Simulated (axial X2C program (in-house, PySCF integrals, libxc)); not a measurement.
# CaB²⁺: bond curves with and without spin–orbit coupling

What are the state, bond length, wavenumber and bond energy of CaB²⁺, and what does spin–orbit coupling change?

Method: all-electron X2C, Ca dyall-v3z, B dyall-v3z; program: an in-house X2C program for linear molecules on PySCF integrals.

All values are calculated.

## (1) Input

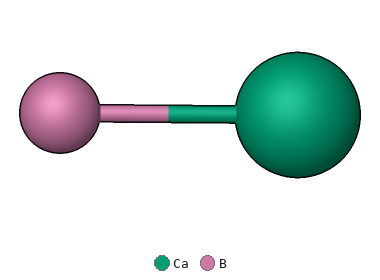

The two atoms at 2.560 Å (calcium teal, boron pink).

task.json

```json
{
 "zs": [
  20,
  5
 ],
 "q": 2,
 "bas": [
  "dyall-v3z",
  "dyall-v3z"
 ],
 "levels": [
  "PBE0",
  "HF",
  "TPSSh",
  "PBE"
 ],
 "cc": false,
 "r0": 2.56,
 "npts": 10,
 "nst": 2,
 "ntry": 6
}
```

Keys: zs atomic numbers; q charge; bas basis sets; levels methods (HF also brings MP2); cc coupled cluster on or off; r0 starting distance in Å; npts points asked for on the curve; nst determinants followed; ntry starts of the search.

Started as:

```console
$ python so2c.py task.json out
```

Spin-free means the one-electron spin-free X2C Hamiltonian; two-component (2c) means X2C with spin–orbit coupling and atomic mean-field two-electron Coulomb and Gaunt terms. Basis: Ca dyall-v3z contracted to [11s12p4d3f], B dyall-v3z contracted to [7s6p2d1f]; Gaussian nuclei, density fitting. Masses: Ca 39.963 u, B 11.009 u.

Notation: σ, π±, δ± give the projection m of an orbital's angular momentum (0, ±1, ±2), α and β its spin, Λ and M_S the sums; ω is the projection of a spinor's total angular momentum and Ω the sum. Logs are in hartree.

The results follow Hamiltonian by Hamiltonian and level by level.

## (2) State search with PBE0

PBE0 moves the distance from 2.560 Å to 2.990 Å and compares determinants there.

Spin-free determinants:

```
ΔE (eV)             state                        open shells
   0.00  M_S = 1/2, Λ = 0           beyond closed shells: σα
   1.07  M_S = 1/2, Λ = 1          beyond closed shells: π+α
   3.87  M_S = 3/2, Λ = 1  beyond closed shells: 2 × σα, π+α
   5.89  M_S = 1/2, Λ = 2          beyond closed shells: δ+α
```

Two-component determinants:

```
ΔE (eV)    state                                 open shells
   0.00  Ω = 1/2               excess of +ω over −ω: ω = 1/2
   1.07  Ω = 3/2               excess of +ω over −ω: ω = 3/2
   3.88  Ω = 5/2  excess of +ω over −ω: 2 × ω = 1/2, ω = 3/2
   5.88  Ω = 5/2               excess of +ω over −ω: ω = 5/2
```

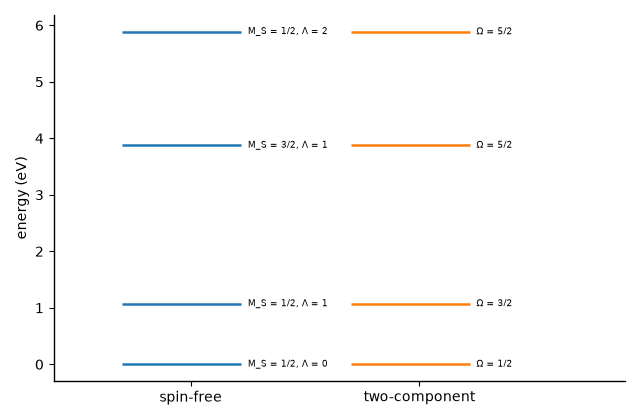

The determinants found, each set from its own lowest.

## (3) PBE0, spin-free

State followed: M_S = 1/2, Λ = 0 (beyond closed shells: σα). The scan is laid around 2.990 Å, a first estimate of the minimum, and this SCF restarts from the orbitals of the search.

The SCF at the reference distance of 2.990 Å:

```text
spin-free X2C-1e  PBE0
basis functions 130  fitting functions 607  grid points 5085
iter        total energy     max residual
   1       -704.318872471     3.16e-05
   2       -704.318872481     1.32e-05
converged
one-electron -987.25928727  Coulomb 304.88996555  exact exchange -9.73654702  xc functional -29.91123822  nuclear repulsion 17.69823448
```

Along the bond, energies from the lowest point:

| R (Å) | E (eV) | μ (D) | HOMO (eV) | LUMO (eV) | iterations |
| --- | --- | --- | --- | --- | --- |
| 2.601 | 0.1881 | -1.48 | -17.16 | -13.61 | 13 |
| 2.721 | 0.0727 | -1.55 | -16.94 | -13.32 | 9 |
| 2.811 | 0.0260 | -1.60 | -16.77 | -13.12 | 8 |
| 2.900 | 0.0040 | -1.64 | -16.60 | -12.94 | 8 |
| 2.990 | 0.0000 | -1.67 | -16.43 | -12.76 | 2 |
| 3.095 | 0.0115 | -1.68 | -16.24 | -12.70 | 8 |
| 3.199 | 0.0346 | -1.68 | -16.05 | -12.67 | 8 |
| 3.334 | 0.0743 | -1.63 | -15.82 | -12.64 | 8 |
| 3.498 | 0.1298 | -1.52 | -15.55 | -12.58 | 8 |
| 3.737 | 0.2109 | -1.24 | -15.20 | -12.48 | 9 |

Dipoles are positive if B is the positive end and refer to the centre of mass.

Outer orbitals at the reference distance:

```json
{"symmetry": "σα", "occupied": "yes", "ε (eV)": "-21.68", "atomic character": "81% B s, 7% Ca p, 6% Ca d"}
{"symmetry": "σβ", "occupied": "yes", "ε (eV)": "-20.62", "atomic character": "77% B s, 8% Ca p, 6% Ca d"}
{"symmetry": "σα", "occupied": "yes", "ε (eV)": "-16.43", "atomic character": "74% B p, 12% Ca s, 5% Ca d"}
{"symmetry": "π+α", "occupied": "no", "ε (eV)": "-12.76", "atomic character": "78% B p, 16% Ca d, 4% Ca p"}
{"symmetry": "π-α", "occupied": "no", "ε (eV)": "-12.76", "atomic character": "78% B p, 16% Ca d, 4% Ca p"}
{"symmetry": "σβ", "occupied": "no", "ε (eV)": "-12.72", "atomic character": "58% Ca s, 32% B p, 7% B s"}
{"symmetry": "π-β", "occupied": "no", "ε (eV)": "-12.40", "atomic character": "77% B p, 17% Ca d, 4% Ca p"}
```

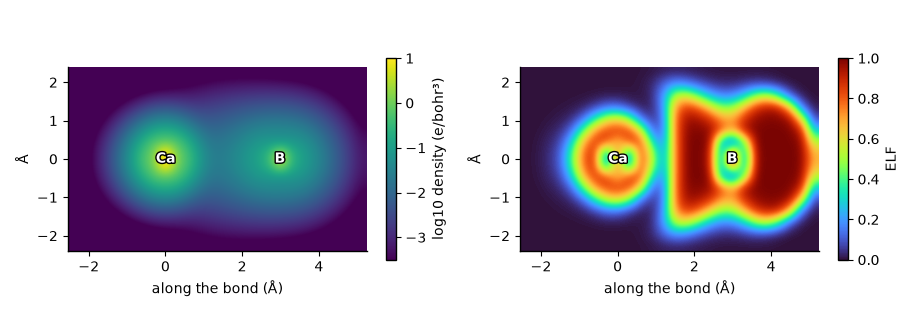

PBE0 fields in a plane through the axis, from a grid of 0.3 Å; Ca lies at z = 0 and B at z = 2.990 Å; the ELF is damped to zero where the density is low.

Re = 2.968 Å, ωe = 234.1 cm⁻¹, ωexe = 3.1 cm⁻¹, Be = 0.2217 cm⁻¹, De = -1.49 eV, μ = -1.66 D.

## (4) HF, spin-free

The SCF at the reference distance of 2.990 Å:

```text
spin-free X2C-1e  HF
basis functions 130  fitting functions 607  grid points 5085
iter        total energy     max residual
   1       -703.617275309     1.72e-01
   2       -703.627448097     5.91e-03
   3       -703.628178887     7.31e-03
   4       -703.628329535     2.43e-03
   5       -703.628364604     7.99e-04
   6       -703.628373819     6.47e-04
   7       -703.628375028     1.96e-04
   8       -703.628375123     2.12e-05
   9       -703.628375129     1.10e-05
  10       -703.628375129     3.46e-06
  11       -703.628375129     3.97e-07
converged
one-electron -986.93683152  Coulomb 304.59323048  exact exchange -38.98300857  xc functional 0.00000000  nuclear repulsion 17.69823448
```

Re = 2.964 Å, ωe = 264.4 cm⁻¹, ωexe = 2.3 cm⁻¹, Be = 0.2224 cm⁻¹, De = -1.74 eV, μ = -2.30 D.

## (5) TPSSh, spin-free

The SCF at the reference distance of 2.990 Å:

```text
spin-free X2C-1e  TPSSh
basis functions 130  fitting functions 607  grid points 5085
iter        total energy     max residual
   1       -704.557792684     5.92e-02
   2       -704.558547346     2.30e-03
   3       -704.558559531     1.40e-03
   4       -704.558561629     4.13e-04
   5       -704.558561700     4.89e-05
   6       -704.558561708     2.37e-05
   7       -704.558561708     3.58e-06
converged
one-electron -987.27307635  Coulomb 304.91498624  exact exchange -3.89580813  xc functional -36.00289795  nuclear repulsion 17.69823448
```

Re = 2.961 Å, ωe = 241.7 cm⁻¹, ωexe = 3.07 cm⁻¹, Be = 0.2228 cm⁻¹, De = -1.21 eV, μ = -1.73 D.

## (6) PBE, spin-free

Output at 2.990 Å:

```text
spin-free X2C-1e  PBE
basis functions 130  fitting functions 607  grid points 5085
iter        total energy     max residual
   1       -704.267324511     5.86e-02
   2       -704.268787003     3.17e-03
   3       -704.268840467     4.95e-03
   4       -704.268891170     2.06e-04
   5       -704.268891442     6.03e-05
   6       -704.268891467     2.17e-05
   7       -704.268891471     8.81e-06
converged
one-electron -987.31229626  Coulomb 304.93116144  exact exchange 0.00000000  xc functional -39.58599112  nuclear repulsion 17.69823448
```

Re = 3.035 Å, ωe = 198.2 cm⁻¹, ωexe = 3.91 cm⁻¹, Be = 0.212 cm⁻¹, De = -1.49 eV, μ = -1.25 D.

## (7) Correlated methods, spin-free

Correlated methods: 11 electrons correlated (frozen shells, counted by type: Ca 2 s, 1 p; B 1 s), 221 virtual spinors in MP2.

MP2: Re = 2.919 Å, ωe = 267.8 cm⁻¹, Be = 0.2292 cm⁻¹, De = -1.93 eV.

## (8) A higher determinant, spin-free

State: M_S = 1/2, Λ = 1 (beyond closed shells: π+α).

Output at the reference distance:

```text
spin-free X2C-1e  PBE0
basis functions 130  fitting functions 607  grid points 5085
iter        total energy     max residual
   1       -704.279523052     3.54e-05
   2       -704.279523063     2.47e-05
   3       -704.279523069     3.21e-06
converged
one-electron -986.83723002  Coulomb 304.48964338  exact exchange -9.73241303  xc functional -29.89775787  nuclear repulsion 17.69823448
```

| R (Å) | E above the lowest PBE0 point (eV) |
| --- | --- |
| 2.601 | 1.025 |
| 2.721 | 1.004 |
| 2.811 | 1.013 |
| 2.900 | 1.037 |
| 2.990 | 1.071 |
| 3.095 | 1.118 |
| 3.199 | 1.170 |
| 3.334 | 1.238 |
| 3.498 | 1.316 |

Re = 2.721 Å, ωe = 284.3 cm⁻¹, ωexe = 3.15 cm⁻¹, Be = 0.2638 cm⁻¹, μ = -1.56 D. Te = 1.00 eV.

## (9) The spin-free curves together

Energy (eV) of the followed determinant, spin-free, from each level's lowest point:

| R (Å) | PBE0 | HF | MP2 | TPSSh | PBE |
| --- | --- | --- | --- | --- | --- |
| 2.601 | 0.188 | 0.223 | 0.168 | 0.189 | 0.216 |
| 2.721 | 0.073 | 0.086 | 0.056 | 0.071 | 0.095 |
| 2.811 | 0.026 | 0.030 | 0.015 | 0.024 | 0.042 |
| 2.900 | 0.004 | 0.004 | 0.000 | 0.003 | 0.012 |
| 2.990 | 0.000 | 0.000 | 0.005 | 0.000 | 0.000 |
| 3.095 | 0.011 | 0.016 | 0.028 | 0.013 | 0.001 |
| 3.199 | 0.035 | 0.047 | 0.065 | 0.039 | 0.012 |
| 3.334 | 0.074 | 0.102 | 0.125 | 0.082 | 0.036 |
| 3.498 | 0.130 | 0.182 | 0.207 | 0.141 | 0.071 |
| 3.737 | 0.211 | 0.309 | 0.332 | 0.228 | 0.121 |

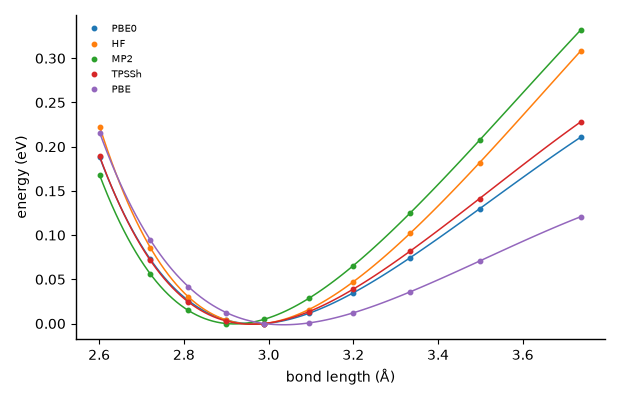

Curves of the followed state, spin-free, each from its own lowest point.

## (10) PBE0, 2c

State followed: Ω = 1/2 (excess of +ω over −ω: ω = 1/2). The scan is laid around 2.990 Å, a first estimate of the minimum, and this SCF restarts from the orbitals of the search.

The SCF at the reference distance of 2.990 Å:

```text
two-component X2C + atomic mean field  PBE0
basis functions 130  fitting functions 607  grid points 5085
iter        total energy     max residual
   1       -704.183468494     2.83e-05
   2       -704.183468495     4.11e-06
converged
one-electron -986.90804814  Coulomb 304.80128270  exact exchange -9.73400533  xc functional -29.90334871  nuclear repulsion 17.69823448  atomic mean-field constant -0.13758348
```

Along the bond, energies from the lowest point:

| R (Å) | E (eV) | μ (D) | HOMO (eV) | LUMO (eV) | iterations |
| --- | --- | --- | --- | --- | --- |
| 2.601 | 0.1882 | -1.47 | -17.16 | -13.61 | 13 |
| 2.721 | 0.0728 | -1.55 | -16.94 | -13.32 | 9 |
| 2.811 | 0.0261 | -1.60 | -16.77 | -13.12 | 8 |
| 2.900 | 0.0040 | -1.64 | -16.60 | -12.94 | 8 |
| 2.990 | 0.0000 | -1.67 | -16.43 | -12.76 | 2 |
| 3.095 | 0.0115 | -1.68 | -16.24 | -12.70 | 8 |
| 3.199 | 0.0345 | -1.68 | -16.05 | -12.67 | 8 |
| 3.334 | 0.0743 | -1.63 | -15.82 | -12.64 | 8 |
| 3.498 | 0.1298 | -1.52 | -15.55 | -12.58 | 8 |
| 3.737 | 0.2108 | -1.24 | -15.20 | -12.48 | 9 |

Dipoles are positive if B is the positive end and refer to the centre of mass.

Outer spinors at the reference distance:

| ω | occupied | ε (eV) | atomic character | λ mixture |
| --- | --- | --- | --- | --- |
| 1/2 | yes | -21.68 | 81% B s, 7% Ca p, 6% Ca d | 100% σ |
| -1/2 | yes | -20.62 | 77% B s, 8% Ca p, 6% Ca d | 100% σ |
| 1/2 | yes | -16.43 | 74% B p, 12% Ca s, 5% Ca d | 100% σ |
| -1/2 | no | -12.76 | 78% B p, 16% Ca d, 4% Ca p | 100% π |
| 3/2 | no | -12.76 | 78% B p, 16% Ca d, 4% Ca p | 100% π |
| -1/2 | no | -12.72 | 58% Ca s, 32% B p, 7% B s | 100% σ |
| 1/2 | no | -12.41 | 77% B p, 17% Ca d, 4% Ca p | 100% π |

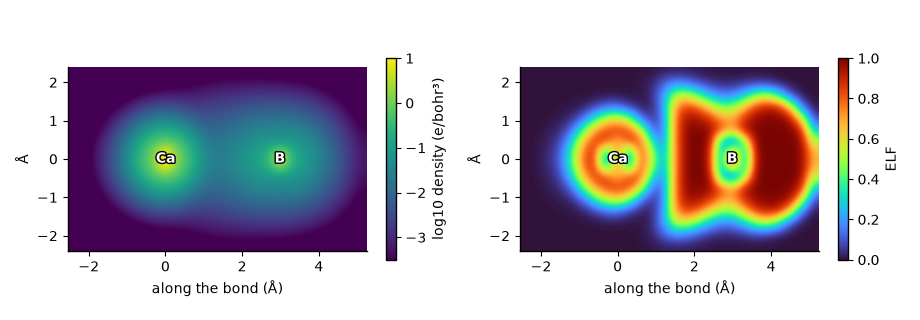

PBE0 fields in a plane through the axis, from a grid of 0.3 Å; Ca lies at z = 0 and B at z = 2.990 Å; the ELF is damped to zero where the density is low.

Re = 2.968 Å, ωe = 234.0 cm⁻¹, ωexe = 3.1 cm⁻¹, Be = 0.2216 cm⁻¹, De = -1.49 eV, μ = -1.66 D.

## (11) HF, 2c

Output at 2.990 Å:

```text
two-component X2C + atomic mean field  HF
basis functions 130  fitting functions 607  grid points 5085
iter        total energy     max residual
   1       -703.482135780     1.72e-01
   2       -703.492307778     5.90e-03
   3       -703.493039160     7.32e-03
   4       -703.493189890     2.43e-03
   5       -703.493224981     7.99e-04
   6       -703.493234203     6.48e-04
   7       -703.493235412     1.96e-04
   8       -703.493235507     2.08e-05
   9       -703.493235514     1.11e-05
  10       -703.493235514     3.63e-06
  11       -703.493235514     1.84e-06
converged
one-electron -986.58590955  Coulomb 304.50490348  exact exchange -38.97288045  xc functional 0.00000000  nuclear repulsion 17.69823448  atomic mean-field constant -0.13758348
```

Re = 2.964 Å, ωe = 264.3 cm⁻¹, ωexe = 2.3 cm⁻¹, Be = 0.2223 cm⁻¹, De = -1.74 eV, μ = -2.30 D.

## (12) TPSSh, 2c

Output at 2.990 Å:

```text
two-component X2C + atomic mean field  TPSSh
basis functions 130  fitting functions 607  grid points 5085
iter        total energy     max residual
   1       -704.422362009     5.92e-02
   2       -704.423117307     2.30e-03
   3       -704.423129487     1.40e-03
   4       -704.423131568     4.13e-04
   5       -704.423131639     4.93e-05
   6       -704.423131647     2.38e-05
   7       -704.423131647     3.64e-06
converged
one-electron -986.92253314  Coulomb 304.82705070  exact exchange -3.89479623  xc functional -35.99350398  nuclear repulsion 17.69823448  atomic mean-field constant -0.13758348
```

Re = 2.961 Å, ωe = 241.7 cm⁻¹, ωexe = 3.07 cm⁻¹, Be = 0.2228 cm⁻¹, De = -1.21 eV, μ = -1.73 D.

## (13) PBE, 2c

Output at 2.990 Å:

```text
two-component X2C + atomic mean field  PBE
basis functions 130  fitting functions 607  grid points 5085
iter        total energy     max residual
   1       -704.131826803     5.86e-02
   2       -704.133288677     3.19e-03
   3       -704.133342873     4.98e-03
   4       -704.133393946     2.08e-04
   5       -704.133394219     6.03e-05
   6       -704.133394245     1.95e-05
   7       -704.133394248     8.83e-06
converged
one-electron -986.96169668  Coulomb 304.84316129  exact exchange 0.00000000  xc functional -39.57550986  nuclear repulsion 17.69823448  atomic mean-field constant -0.13758348
```

Re = 3.035 Å, ωe = 198.2 cm⁻¹, ωexe = 3.91 cm⁻¹, Be = 0.212 cm⁻¹, De = -1.49 eV, μ = -1.24 D.

## (14) Correlated methods, 2c

Correlated methods: 11 electrons correlated (frozen shells, counted by type: Ca 2 s, 1 p; B 1 s), 221 virtual spinors in MP2.

MP2: Re = 2.919 Å, ωe = 267.7 cm⁻¹, Be = 0.2292 cm⁻¹, De = -1.93 eV.

## (15) A higher determinant, 2c

State: Ω = 3/2 (excess of +ω over −ω: ω = 3/2).

Output at the reference distance:

```text
two-component X2C + atomic mean field  PBE0
basis functions 130  fitting functions 607  grid points 5085
iter        total energy     max residual
   1       -704.144082175     4.51e-05
   2       -704.144082178     1.98e-05
converged
one-electron -986.48656143  Coulomb 304.40161919  exact exchange -9.72988180  xc functional -29.88990913  nuclear repulsion 17.69823448  atomic mean-field constant -0.13758348
```

| R (Å) | E above the lowest PBE0 point (eV) |
| --- | --- |
| 2.601 | 1.027 |
| 2.721 | 1.005 |
| 2.811 | 1.014 |
| 2.900 | 1.038 |
| 2.990 | 1.072 |
| 3.095 | 1.119 |
| 3.199 | 1.171 |
| 3.334 | 1.238 |
| 3.498 | 1.317 |

Re = 2.721 Å, ωe = 284.2 cm⁻¹, ωexe = 3.15 cm⁻¹, Be = 0.2637 cm⁻¹, μ = -1.56 D. Te = 1.01 eV.

## (16) The 2c curves together

Energy (eV) of the followed determinant, 2c, from each level's lowest point:

| R (Å) | PBE0 | HF | MP2 | TPSSh | PBE |
| --- | --- | --- | --- | --- | --- |
| 2.601 | 0.188 | 0.223 | 0.168 | 0.189 | 0.216 |
| 2.721 | 0.073 | 0.086 | 0.056 | 0.072 | 0.095 |
| 2.811 | 0.026 | 0.030 | 0.015 | 0.024 | 0.042 |
| 2.900 | 0.004 | 0.004 | 0.000 | 0.003 | 0.012 |
| 2.990 | 0.000 | 0.000 | 0.005 | 0.000 | 0.000 |
| 3.095 | 0.011 | 0.016 | 0.028 | 0.013 | 0.001 |
| 3.199 | 0.035 | 0.047 | 0.065 | 0.039 | 0.012 |
| 3.334 | 0.074 | 0.102 | 0.125 | 0.082 | 0.036 |
| 3.498 | 0.130 | 0.182 | 0.207 | 0.141 | 0.071 |
| 3.737 | 0.211 | 0.308 | 0.332 | 0.228 | 0.121 |

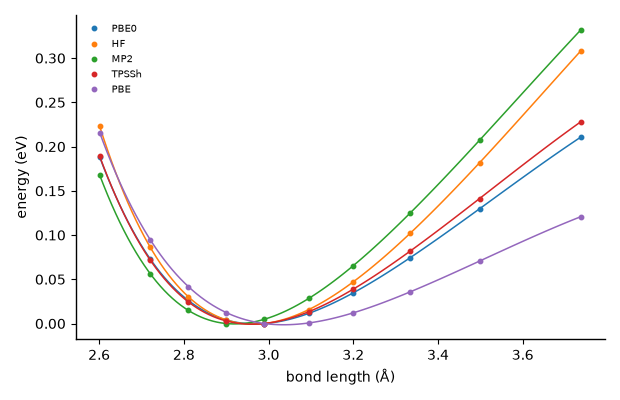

Curves of the followed state, 2c, each from its own lowest point.

Time for the job: 89 s (1 thread of Arm Neoverse N1, shared host); peak memory 0.29 GiB.

## (17) What came out

Lowest determinant that the search found at its distance, spin-free: M_S = 1/2, Λ = 0 (beyond closed shells: σα).

Lowest determinant that the search found at its distance, 2c: Ω = 1/2 (excess of +ω over −ω: ω = 1/2).

```
Hamiltonian  level  Re (Å)  ωe (cm⁻¹)  De (eV)  μ (D)
  spin-free   PBE0   2.968      234.1    -1.49  -1.66
  spin-free     HF   2.964      264.4    -1.74  -2.30
  spin-free    MP2   2.919      267.8    -1.93    n/a
  spin-free  TPSSh   2.961      241.7    -1.21  -1.73
  spin-free    PBE   3.035      198.2    -1.49  -1.25
         2c   PBE0   2.968      234.0    -1.49  -1.66
         2c     HF   2.964      264.3    -1.74  -2.30
         2c    MP2   2.919      267.7    -1.93    n/a
         2c  TPSSh   2.961      241.7    -1.21  -1.73
         2c    PBE   3.035      198.2    -1.49  -1.24
```

Dipoles are positive if B is the positive end and refer to the centre of mass.

Time per point (s) on 1 thread of Arm Neoverse N1, shared host (2c runs); the times are rough: PBE0 0.53, HF 0.29, MP2 0.44, TPSSh 0.97, PBE 0.42.

What this shows: At MP2, going from spin-free to two-component changes Re by 0 mÅ, ωe by 0.0 %, which is small (part of it comes from the scalar share of the two-electron terms). De moves by 0.00 eV; both De rest on single-determinant atoms, which can miss part of an open shell's spin–orbit lowering. De is negative at PBE0, HF, MP2, TPSSh, PBE: there the minimum lies above the ground-state fragments.

De refers to Ca+ + B+, each in the lowest determinant found, which need not be this curve's own limit. The state is a single determinant with fixed occupations, the lowest that a limited PBE0 search found. De is counted from the lowest determinant-based energies of the atoms at the same level, without counterpoise correction. Density functionals use the spin component along the axis (collinear). The meta-GGAs lack a current-density term, which matters for open shells with orbital currents, atoms included.
